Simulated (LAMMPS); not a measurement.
# From melt to solid: amorphous HgSe₀.₂₄S₀.₇₆

66 atoms are held at 2500 K as a melt and then, over the shaded 200 ps, cooled to 500 K at 10 K/ps at fixed volume, with the Stillinger–Weber potential of Zhou and co-workers (2013) in LAMMPS; the cell has 7.67 g/cm³. Dots are single snapshots, and so few atoms make the temperature jump about.

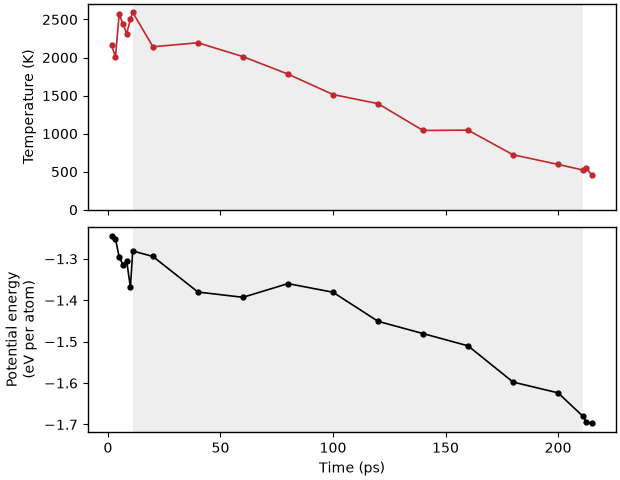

From the melt to the end the potential energy falls by 0.38 eV per atom. Atoms that swing about fixed places lose 3/2 k_B of it for each kelvin, 0.26 eV from the mean 2485 K of the melt to 502 K; the other 0.12 eV goes with the change of structure, and with the wider swings of a melt. 10 K/ps is 1 × 10¹³ K/s, far faster than bulk samples can be quenched.

Unless a measurement is named, the values are calculated.

Measured cost: 24 s on 1 thread of Arm Neoverse V2, shared host (LAMMPS, preparing the cell, Hg33Se8S25, 66 atoms).
